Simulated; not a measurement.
System: the No²⁺ ion, configuration [Rn] 5f14. Method: scalar-relativistic Kohn-Sham, exchange-only PBE, spin-polarised, spherical densities, point nucleus; computed with the in-house radial solver.

```
Z 102
configuration [Rn] 5f14 7s0 6d0
relativity scalar-relativistic
functional pbe,
spin polarised
nucleus point
c 137.035999084
```

The run was one of a batch (task.json lists them), launched with:
```bash
python run_ks.py task.json out
```

Wanted: the electron density ρ(r) on a logarithmic scale.

The density falls from 5.6×10⁶ electrons/bohr³ at the inner end (r = 0.00049 bohr) to 0.001 at r = 3.47 bohr, a common measure of the size of an atom or ion. The steps in the slope mark the shells; the radial density has its minima at 0.015, 0.064, 0.18 and 0.50 bohr.

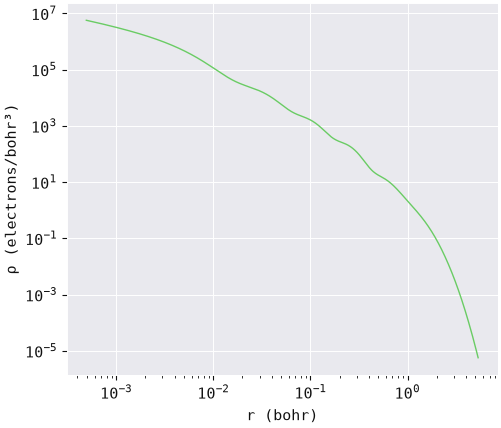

Timing: the run behind this took 0.44 s of wall time on one thread (processor not recorded).
